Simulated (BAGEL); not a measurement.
# PH2F (phosphinous fluoride(8ci,9ci)): CASPT2(14,10)/6-31G(d) (density fitting with qzvpp-jkfit, spherical functions)

What is the vertical ionisation energy of PH2F (phosphinous fluoride(8ci,9ci)) at CASPT2(14,10)/6-31G* (density fitting with qzvpp-jkfit, spherical functions)? 

The calculation is run with BAGEL 1.2.2.

2 further runs of the same task are left out: 2 set aside as unsound or not needed. Runs told in other sessions of the task aren't counted.

## (1) The molecule

The species is PH2F (4 atoms), meant as a singlet with charge 0. As SMILES, `FP`. The coordinates come from a GFN2-xTB relaxation.

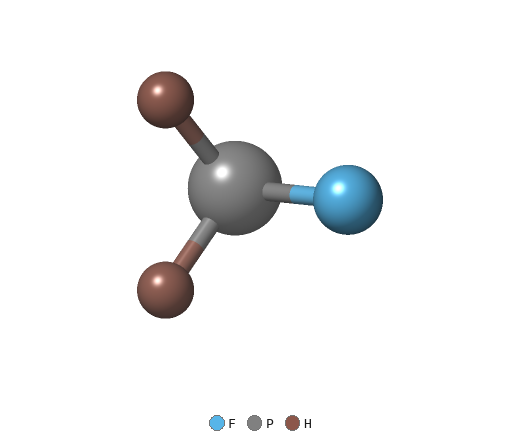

Viewed from a chosen angle; fluorine blue, phosphorus grey, hydrogen brown.

## (2) A single-point energy at CASPT2(14,10)/6-31G(d) (density fitting with qzvpp-jkfit, spherical functions)

job.json reads:

```json
{ "bagel" : [

{
  "title" : "molecule",
  "basis" : "6-31gs.json",
  "df_basis" : "qzvpp-jkfit",
  "angstrom" : true,
  "geometry" : [
    { "atom" : "F", "xyz" : [    1.160540,    0.668850,   -0.222660 ] },
    { "atom" : "P", "xyz" : [   -0.072030,   -0.369080,   -0.479670 ] },
    { "atom" : "H", "xyz" : [   -1.053910,    0.574260,   -0.129560 ] },
    { "atom" : "H", "xyz" : [   -0.034600,   -0.874030,    0.831900 ] }
  ]
},
{ "title" : "hf" },
{ "title" : "casscf", "nstate" : 1, "nact" : 10, "nclosed" : 6, "maxiter" : 200, "natocc" : true },
{ "title" : "print", "file" : "orbitals.molden", "orbitals" : true },
{ "title" : "smith", "method" : "caspt2", "ms" : true, "xms" : true, "sssr" : true, "shift" : 0.0, "ncore" : 6 }

]}
```

The basis set 6-31G* is read from a file made from the Basis Set Exchange's data (not shown).

Launch:

```sh
$ BAGEL_NUM_THREADS=1 BAGEL job.json > job.out
```

What it wrote:

```text
* using 1 threads per process

  ===============================================================
  ===============================================================

  *** Geometry ***

  { "atom" : "F", "xyz" : [      2.193103,      1.263943,     -0.420766 ] },
  { "atom" : "P", "xyz" : [     -0.136117,     -0.697460,     -0.906445 ] },
  { "atom" : "H", "xyz" : [     -1.991601,      1.085194,     -0.244833 ] },
  { "atom" : "H", "xyz" : [     -0.065385,     -1.651677,      1.572063 ] },

  Number of auxiliary basis functions:      241

  Since a DF basis is specified, we compute 2- and 3-index integrals:
    o Being stored without compression. Storage requirement is 0.002 GB

  Number of basis functions:       36
  Number of electrons      :       26

    * METHOD: MOLECULE                             0.05

  *** RHF ***

  === Nuclear Repulsion ===
    59.6290175423

[... 8 lines left out ...]
    * SCF iteration converged.
[... 1 line left out ...]
    * Permanent dipole moment:
[... 22 lines left out ...]
    * Second-order optimization converged. *
[... 11 lines left out ...]
     * ci vector, state   0, <S^2> = -0.0000
[... 4 lines left out ...]
    * METHOD: CASSCF                              11.01

    * METHOD: PRINT                                0.00

  === SMITH program ===

    * freezing 6 orbitals

    * Approximate memory requirement for SMITH calulation per MPI process:
      o Storage requirement for T-amplitude, lambda, and residual is 0.00 GB
      o Storage requirement for MO integrals is 0.00 GB
    * Calculating and saving rdm4f

    * Zeroth order energy : state  0      -11.3098430293

    * CASPT2 iteration is performed using redundant basis

      ---- iteration ----

        0    -0.16521252     0.01141847      0.20
        1    -0.16743624     0.00198147      0.20
        2    -0.16752944     0.00033706      0.20
        3    -0.16753304     0.00008153      0.20
        4    -0.16753325     0.00001410      0.20
        5    -0.16753326     0.00000342      0.20
        6    -0.16753326     0.00000057      0.20

      -------------------

    * CASPT2 energy : state  0     -441.5788071470
        reference weight              0.9507579771

    * METHOD: SMITH                                8.73

  ===============================================================
```

It took 20 s on 1 thread of Arm Neoverse V1, shared host; peak memory 1.7 GiB.

## (3) The doublet cation, same level

input.json reads:

```json
{ "bagel": [

{
  "title": "molecule",
  "basis": "6-31gs.json",
  "df_basis": "qzvpp-jkfit",
  "angstrom": true,
  "geometry": [
    { "atom": "F", "xyz": [    1.160540,    0.668850,   -0.222660 ] },
    { "atom": "P", "xyz": [   -0.072030,   -0.369080,   -0.479670 ] },
    { "atom": "H", "xyz": [   -1.053910,    0.574260,   -0.129560 ] },
    { "atom": "H", "xyz": [   -0.034600,   -0.874030,    0.831900 ] }
  ]
},
{
  "title": "hf",
  "charge": 2
},
{
  "title": "casscf",
  "nstate": 1,
  "nact": 10,
  "nclosed": 6,
  "charge": 1,
  "nspin": 1,
  "maxiter": 200,
  "natocc": true
},
{
  "title": "print",
  "file": "orbitals.molden",
  "orbitals": true
},
{
  "title": "smith",
  "method": "caspt2",
  "ms": true,
  "xms": true,
  "sssr": true,
  "shift": 0.0,
  "ncore": 6
}

]}
```

The basis set 6-31G* is read from a file made from the Basis Set Exchange's data (not shown).

Launch:

```sh
$ BAGEL_NUM_THREADS=1 BAGEL input.json > input.out
```

What it wrote:

```text
* using 1 threads per process

  ===============================================================
  ===============================================================

  *** Geometry ***

  { "atom" : "F", "xyz" : [      2.193103,      1.263943,     -0.420766 ] },
  { "atom" : "P", "xyz" : [     -0.136117,     -0.697460,     -0.906445 ] },
  { "atom" : "H", "xyz" : [     -1.991601,      1.085194,     -0.244833 ] },
  { "atom" : "H", "xyz" : [     -0.065385,     -1.651677,      1.572063 ] },

  Number of auxiliary basis functions:      241

  Since a DF basis is specified, we compute 2- and 3-index integrals:
    o Being stored without compression. Storage requirement is 0.002 GB

  Number of basis functions:       36
  Number of electrons      :       26

    * METHOD: MOLECULE                             0.04

  *** RHF ***

  === Nuclear Repulsion ===
    59.6290175423

[... 8 lines left out ...]
    * SCF iteration converged.
[... 1 line left out ...]
    * Permanent dipole moment:
[... 22 lines left out ...]
    * Second-order optimization converged. *
[... 11 lines left out ...]
     * ci vector, state   0, <S^2> = 0.7500
[... 3 lines left out ...]
    * METHOD: CASSCF                              17.33

    * METHOD: PRINT                                0.00

  === SMITH program ===

    * freezing 6 orbitals

    * Approximate memory requirement for SMITH calulation per MPI process:
      o Storage requirement for T-amplitude, lambda, and residual is 0.00 GB
      o Storage requirement for MO integrals is 0.00 GB
    * Calculating and saving rdm4f

    * Zeroth order energy : state  0      -14.1988566195

    * CASPT2 iteration is performed using redundant basis

      ---- iteration ----

        0    -0.15288617     0.01030344      0.20
        1    -0.15459078     0.00156495      0.20
        2    -0.15465147     0.00023689      0.20
        3    -0.15465319     0.00004704      0.20
        4    -0.15465327     0.00000706      0.20
        5    -0.15465327     0.00000166      0.20
        6    -0.15465327     0.00000027      0.19

      -------------------

    * CASPT2 energy : state  0     -441.2055347452
        reference weight              0.9545921697

    * METHOD: SMITH                               10.36

  ===============================================================
```

It took 28 s on 1 thread of Arm Neoverse V1, shared host; peak memory 3 GiB.

## (4) Summary of results

Level: CASPT2(14,10)/6-31G* (density fitting with qzvpp-jkfit, spherical functions), 6 core orbitals frozen.

```
                                          quantity          value
                        singlet PH2F: total energy  -441.57881 Eh
                      doublet cation: total energy  -441.20553 Eh
vertical ionisation energy (to the doublet cation)      10.157 eV
```

In words: Removing an electron at fixed nuclei costs 10.16 eV (234 kcal/mol).
